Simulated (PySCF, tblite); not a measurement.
# C3H5N3Se: geometry, infrared bands and NMR shifts

Aim: predict the infrared bands and NMR shifts of C3H5N3Se (`C[Se]c1nc[nH]n1`).

Computed with tblite 0.8.0 and PySCF 2.14.0, with density-fitted response routines of our own, on a single molecule in the gas phase. Atoms count from 0, in the outputs and in this text.

### 1 Starting geometry

12 atoms, charge 0, multiplicity 1; geometry from: force field or distance geometry start.

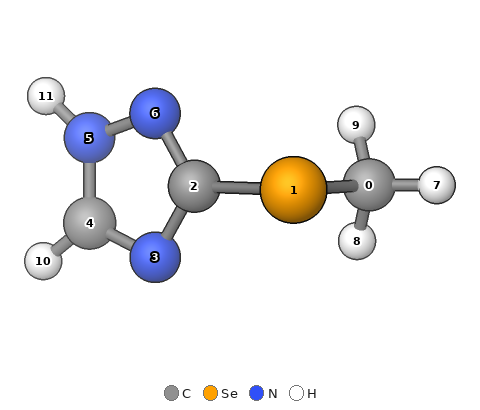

The starting geometry (carbon grey, selenium orange, nitrogen blue, hydrogen white), atoms numbered; sticks join atoms by distance.

### 2 Optimising the geometry with GFN2-xTB

Job settings and geometry (Å):

```
{"job": {"kind": "relax", "xc": "GFN2-xTB", "basis": "xTB"}, "charge": 0, "multiplicity": 1}
C      2.378800    -0.113800    -0.445900
Se     1.428600    -1.503400     0.524100
C     -0.233700    -0.608600     0.316800
N     -1.069000    -0.801700    -0.743300
C     -2.087600     0.026300    -0.449300
N     -1.884100     0.691300     0.688600
N     -0.719400     0.304600     1.182700
H      3.456000    -0.356300    -0.491100
H      1.969500    -0.040200    -1.474200
H      2.240700     0.860200     0.079500
H     -2.964500     0.147300    -1.083000
H     -2.514000     1.393600     1.133700
```

The run is started by

```console
$ OMP_NUM_THREADS=1 python probes_run.py task.json out
```

This one command runs all jobs of the session in turn.

Log:

```text
step      E/eV     max force
  0    -568.30012    2.112
  1    -568.44246    0.863
  2    -568.47001    0.597
  3    -568.48487    0.250
  4    -568.48866    0.151
  5    -568.49088    0.157
  6    -568.49214    0.104
  7    -568.49362    0.107
  8    -568.49487    0.112
  9    -568.49568    0.077
 10    -568.49616    0.050
 11    -568.49651    0.044
 12    -568.49675    0.043
 13    -568.49692    0.031
 14    -568.49707    0.039
 15    -568.49723    0.046
 16    -568.49741    0.050
 17    -568.49759    0.040
 18    -568.49775    0.039
 19    -568.49790    0.045
 20    -568.49803    0.038
 21    -568.49812    0.030
 22    -568.49822    0.032
 23    -568.49835    0.053
 24    -568.49859    0.080
 25    -568.49899    0.096
 26    -568.49949    0.082
 27    -568.49994    0.045
 28    -568.50028    0.046
 29    -568.50065    0.060
 30    -568.50123    0.089
 31    -568.50196    0.084
 32    -568.50253    0.050
 33    -568.50282    0.044
 34    -568.50302    0.043
 35    -568.50323    0.056
 36    -568.50348    0.048
 37    -568.50374    0.047
 38    -568.50403    0.054
 39    -568.50440    0.062
 40    -568.50498    0.090
 41    -568.50627    0.116
 42    -568.50752    0.285
 43    -568.51330    0.245
 44    -568.51115    0.581
 45    -568.53046    0.310
 46    -568.54537    0.369
 47    -568.53157    0.773
 48    -568.56669    0.539
 49    -568.57770    0.257
 50    -568.59665    0.655
 51    -568.60948    0.500
 52    -568.62867    0.275
 53    -568.63678    0.392
 54    -568.64515    0.453
 55    -568.65280    0.238
 56    -568.66104    0.222
 57    -568.66749    0.248
 58    -568.67259    0.219
 59    -568.67525    0.195
 60    -568.67692    0.099
 61    -568.67798    0.079
 62    -568.67863    0.071
 63    -568.67925    0.071
 64    -568.68012    0.084
 65    -568.68107    0.079
 66    -568.68159    0.068
 67    -568.68189    0.058
 68    -568.68221    0.051
 69    -568.68265    0.073
 70    -568.68311    0.075
 71    -568.68354    0.051
 72    -568.68392    0.049
 73    -568.68436    0.055
 74    -568.68485    0.080
 75    -568.68541    0.088
 76    -568.68593    0.078
 77    -568.68639    0.048
 78    -568.68667    0.037
 79    -568.68681    0.028
 80    -568.68686    0.024
 81    -568.68692    0.023
 82    -568.68696    0.017
 83    -568.68700    0.014
 84    -568.68703    0.018
 85    -568.68708    0.023
 86    -568.68716    0.032
 87    -568.68734    0.046
 88    -568.68768    0.072
 89    -568.68827    0.124
 90    -568.68899    0.132
 91    -568.69032    0.086
 92    -568.69111    0.118
 93    -568.69024    0.204
 94    -568.69220    0.082
 95    -568.69257    0.067
 96    -568.69325    0.072
 97    -568.69403    0.062
 98    -568.69465    0.057
 99    -568.69497    0.036
100    -568.69391    0.164
101    -568.69516    0.028
102    -568.69521    0.020
103    -568.69526    0.023
104    -568.69527    0.016
105    -568.69530    0.007
```

Along the way: (not every step is listed)

```csv
step,energy from step 0 (eV),largest force (eV/Å)
0,0.0000,2.1125
1,-0.1423,0.8628
2,-0.1699,0.5971
3,-0.1848,0.2496
4,-0.1885,0.1507
5,-0.1908,0.1567
6,-0.1920,0.1037
7,-0.1935,0.1070
8,-0.1947,0.1120
17,-0.1975,0.0401
26,-0.1994,0.0817
35,-0.2031,0.0559
44,-0.2110,0.5814
53,-0.3367,0.3925
62,-0.3785,0.0707
71,-0.3834,0.0509
80,-0.3867,0.0244
89,-0.3881,0.1243
98,-0.3945,0.0565
100,-0.3938,0.1639
101,-0.3950,0.0284
102,-0.3951,0.0197
103,-0.3951,0.0228
104,-0.3952,0.0160
105,-0.3952,0.0071
```

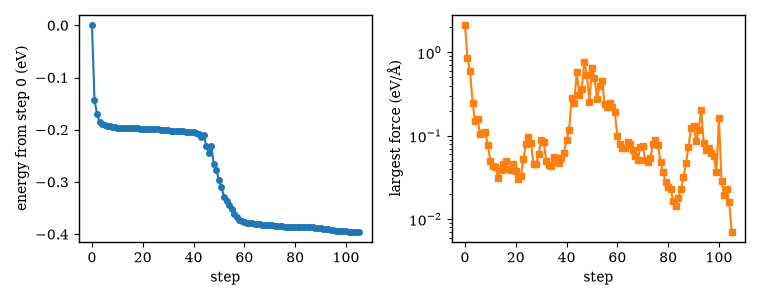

Energy and force, step by step.

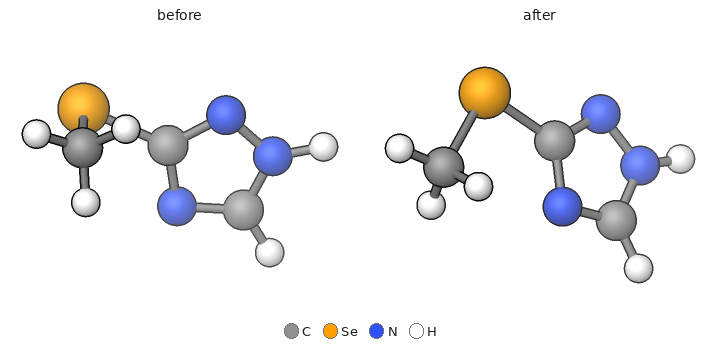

Before and after, at one scale.

Close pairs (by a distance rule), those that changed most:

```csv
bond,before (Å),after (Å),change (Å)
Se1–C2,1.899,1.859,-0.041
N3–C4,1.345,1.308,-0.038
N5–H11,1.043,1.008,-0.035
C2–N6,1.349,1.316,-0.033
C0–H9,1.115,1.086,-0.029
C0–H8,1.109,1.086,-0.023
N5–N6,1.323,1.343,+0.021
C0–H7,1.105,1.087,-0.019
```

The final coordinates are the input of the step that follows.

### 3 Infrared spectrum with GFN2-xTB

Job settings and geometry (Å):

```
{"job": {"kind": "ir", "xc": "GFN2-xTB", "basis": "xTB"}, "charge": 0, "multiplicity": 1}
C      2.354543    -0.320064    -0.654757
Se     1.575104    -0.610182     1.112447
C     -0.163539    -0.144977     0.648643
N     -0.514634     0.228042    -0.605396
C     -1.797233     0.461648    -0.503656
N     -2.209385     0.239904     0.756749
N     -1.163256    -0.150665     1.503749
H      3.409868    -0.569782    -0.588096
H      1.849127    -0.963746    -1.368915
H      2.223024     0.722323    -0.930662
H     -2.436994     0.781439    -1.300498
H     -3.125426     0.325376     1.169143
```

Log:

```text
mode    cm-1     km/mol
  1      58.9      2.94
  2     104.2      0.58
  3     149.5      3.07
  4     214.2      6.33
  5     265.6     11.17
  6     352.1      1.88
  7     576.0     16.96
  8     580.5     34.64
  9     638.3     41.70
 10     680.1     24.30
 11     813.3      4.68
 12     879.5     24.60
 13     885.9      8.40
 14     942.5      8.11
 15     950.7      6.75
 16    1080.2     42.73
 17    1111.3     15.40
 18    1190.7     78.44
 19    1276.4      2.63
 20    1294.3     80.36
 21    1363.0      4.76
 22    1381.1     10.98
 23    1414.8      5.04
 24    1422.0     12.73
 25    1493.6    154.78
 26    3016.8      2.65
 27    3028.2      5.68
 28    3035.9      6.72
 29    3178.0      7.53
 30    3443.8     25.67
```

Which atoms move in the most intense modes:

```csv
cm⁻¹,km/mol,atoms
580,34.6,"N5 44 %, H11 22 %, C4 14 %, N6 12 %"
638,41.7,H11 66 %
880,24.6,"H7 48 %, H9 18 %, H8 16 %, C0 16 %"
1080,42.7,"H10 52 %, N6 29 %"
1191,78.4,"N5 29 %, C2 23 %, N6 15 %, H10 15 %"
1294,80.4,"C2 37 %, N3 32 %, N6 10 %"
1494,154.8,"C4 37 %, N3 27 %, C2 22 %, N6 11 %"
3444,25.7,H11 93 %
```

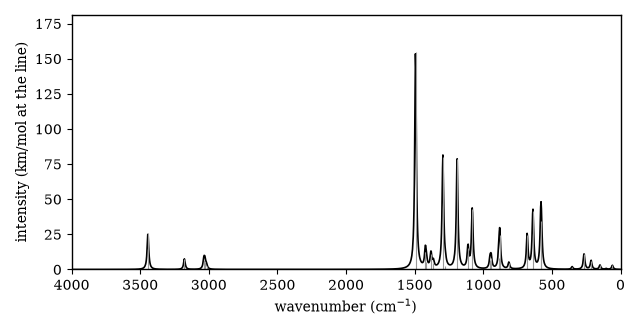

The infrared spectrum from these modes, unscaled. Lines are broadened to a width of 14 cm⁻¹ (Lorentzian).

### 4 Shielding tensors: PBE0/pcSseg-1

Settings changed since step 3:

```diff
@@ -1,2 +1,2 @@
-{"job": {"kind": "ir", "xc": "GFN2-xTB", "basis": "xTB"}, "charge": 0, "multiplicity": 1}
+{"job": {"kind": "nmr", "xc": "PBE0", "basis": "pcSseg-1"}, "charge": 0, "multiplicity": 1}
 C      2.354543    -0.320064    -0.654757
```

Method: GIAO PBE0/pcSseg-1 NMR shielding, non-relativistic, gas phase.

Log:

```text
coarse grid: 50592 points
cycle   1  E = -2682.1674981721  dE =  3.400e-01  |g| = 7.826e-01  |ddm| = 3.500e+00
cycle   2  E = -2682.1144654304  dE =  5.303e-02  |g| = 7.868e-01  |ddm| = 9.237e-01
cycle   3  E = -2682.2058892040  dE = -9.142e-02  |g| = 2.903e-01  |ddm| = 6.919e-01
cycle   4  E = -2682.2225136259  dE = -1.662e-02  |g| = 7.323e-02  |ddm| = 2.188e-01
cycle   5  E = -2682.2233546808  dE = -8.411e-04  |g| = 2.985e-02  |ddm| = 6.988e-02
cycle   6  E = -2682.2235476180  dE = -1.929e-04  |g| = 5.297e-03  |ddm| = 2.319e-02
cycle   7  E = -2682.2235518231  dE = -4.205e-06  |g| = 2.518e-03  |ddm| = 6.792e-03
final grid: 106536 points
cycle   8  E = -2682.2235588571  dE =  3.349e-06  |g| = 4.466e-03  |ddm| = 6.408e-03
cycle   9  E = -2682.2235474831  dE =  1.137e-05  |g| = 8.158e-03  |ddm| = 1.087e-02
cycle  10  E = -2682.2235638215  dE = -1.634e-05  |g| = 5.413e-04  |ddm| = 6.966e-03
cycle  11  E = -2682.2235638897  dE = -6.817e-08  |g| = 6.842e-05  |ddm| = 4.366e-04
cycle  12  E = -2682.2235638906  dE = -9.022e-10  |g| = 2.771e-05  |ddm| = 7.144e-05
converged SCF energy = -2682.2235638906

GIAO shielding tensors (ppm)
atom      isotropic    diamagn.    paramagn.     s11        s22        s33       span
  0 C      170.958     246.413     -75.455    154.694    173.980    184.199     29.505
  1 Se    1634.506    2994.801   -1360.294   1236.258   1496.387   2170.874    934.616
  2 C       17.227     253.168    -235.942    -47.309     12.902     86.088    133.397
  3 N      -18.785     326.187    -344.972   -184.583    -96.456    224.682    409.265
  4 C       40.975     251.325    -210.351    -32.403     34.598    120.729    153.132
  5 N       39.045     330.523    -291.478    -80.046     76.977    120.203    200.249
  6 N      -47.873     326.131    -374.004   -261.032    -57.300    174.713    435.745
  7 H       29.933      27.326       2.607     24.141     26.915     38.743     14.602
  8 H       28.817      28.943      -0.126     23.212     26.087     37.152     13.940
  9 H       28.869      28.943      -0.074     23.304     26.031     37.273     13.969
 10 H       23.751      29.815      -6.064     20.936     24.542     25.774      4.838
 11 H       21.594      31.320      -9.726     16.979     22.256     25.548      8.569
```

It took 38 s on 1 thread of Arm Neoverse N1, shared host; peak memory 0.83 GiB.

The references, computed at this level on geometries of the same kind, shield at (ppm): 1H TMS 31.72, 13C TMS 186.9, 15N NH3 267.7, 77Se Me2Se 1758. Their shielding less the atom's gives the shift. The references are single molecules in the gas phase, so shifts against H2O, NH3, PH3, H3PO4 or CFCl3 are not on the usual liquid scales and can be off by tens of ppm. Atoms listed in one row are averaged.

```csv
atoms,environment,σ (ppm),δ (ppm)
C2,substituted aromatic carbon next to a ring nitrogen,17.2,169.7
C4,aromatic CH between two ring heteroatoms,41.0,146.0
C0,methyl carbon bonded to Se,171.0,16.0
H11,hydrogen on a pyrrole-type ring nitrogen,21.59,10.12
H10,hydrogen on an aromatic CH between two ring heteroatoms,23.75,7.97
"H7, H8, H9",hydrogen on a methyl carbon bonded to Se,29.21,2.51
Se1,selenium bonded to 2 C,1635,124
N6,pyridine-type nitrogen of an azole,-47.9,315.6
N3,pyridine-type nitrogen of an azole,-18.8,286.5
N5,pyrrole-type ring nitrogen,39.0,228.7
```

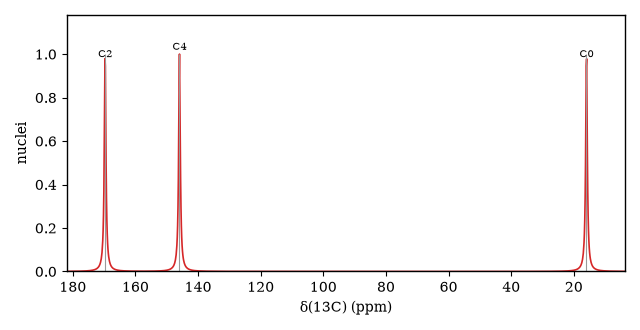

13C lines at the computed shifts, without couplings. Lines are broadened to a width of 0.61 ppm (Lorentzian).

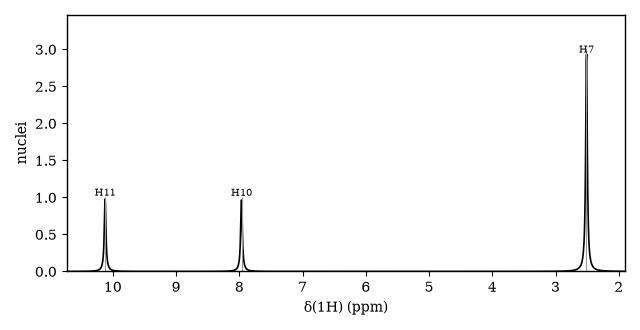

1H lines at the computed shifts, without couplings. Lines are broadened to a width of 0.03 ppm (Lorentzian).

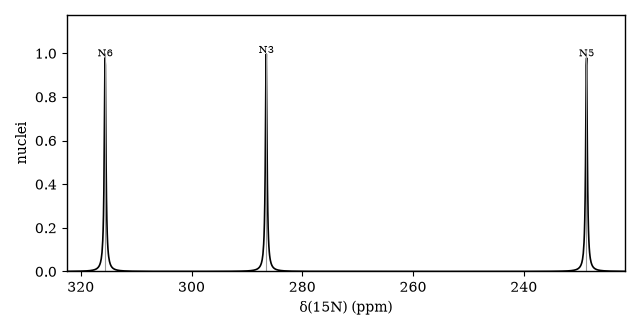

15N lines at the computed shifts, without couplings. Lines are broadened to a width of 0.35 ppm (Lorentzian).

The run also stored atomic charges by several schemes (e):

```csv
atoms,Mulliken,IAO,Hirshfeld,ESP fit
C0,-0.32,-0.53,-0.13,-0.52
Se1,0.03,0.24,0.06,-0.10
C2,0.19,0.03,0.03,0.50
N3,-0.46,-0.36,-0.20,-0.42
C4,0.29,0.04,0.05,0.01
N5,-0.24,-0.14,-0.02,0.04
N6,-0.27,-0.28,-0.18,-0.51
```

Mulliken charges:

```csv
atom,value (e)
C0,-0.32
Se1,0.03
C2,0.19
N3,-0.46
C4,0.29
N5,-0.24
N6,-0.27
H7,0.15
H8,0.16
H9,0.16
H10,0.11
H11,0.20
```

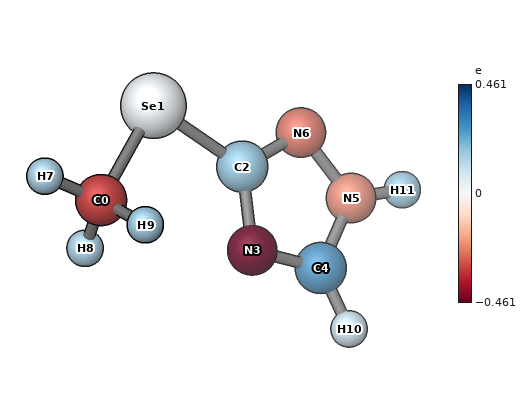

Mulliken charges, as colours on the atoms.

Mayer bond orders: C0–Se1 1.03, Se1–C2 1.00, C2–N3 1.29, N3–C4 1.57, C4–N5 1.22, N5–N6 1.16, N6–C2 1.53.

Ring of atoms C2, N3, C4, N5, N6: NICS(0) -12.4, NICS(1) -11.4, NICS(1)zz -30.5 ppm (means of both faces).

### 5 Outcome

| quantity | value |
| --- | --- |
| strongest single infrared mode (GFN2-xTB) | 1494 cm⁻¹, 155 km/mol |
| zero-point energy (GFN2-xTB) | 52.6 kcal/mol |
| 13C shifts against TMS (PBE0/pcSseg-1) | 169.7, 146.0, 16.0 ppm |
| 1H shifts against TMS (PBE0/pcSseg-1, means over atoms taken as alike) | 10.12, 7.97, 2.51 ppm |
| 77Se shifts against Me2Se (PBE0/pcSseg-1) | 124 ppm |
| 15N shifts against NH3 (PBE0/pcSseg-1) | 315.6, 286.5, 228.7 ppm |

What this shows: The optimisation took 105 steps and gained 0.395 eV; among the close pairs (by a distance rule), Se1–C2 changed most, from 1.899 to 1.859 Å. All 30 modes are real, so the xTB geometry is a minimum. The strongest single mode, at 1494 cm⁻¹, is spread over several atoms, C4, N3, C2, N6 among them. GFN2-xTB is a fitted tight-binding method: band positions and strengths are rough. Its intensities can rank the bands wrongly. At PBE0/pcSseg-1: The widest tensor belongs to Se1: span 935 ppm, with a paramagnetic part of -1360 ppm. NICS(1)zz of -30 ppm above the planar ring from C2 marks a diatropic (aromatic) ring current. Spin-orbit coupling is left out, which matters for shieldings and couplings at and beside the heavy atoms.
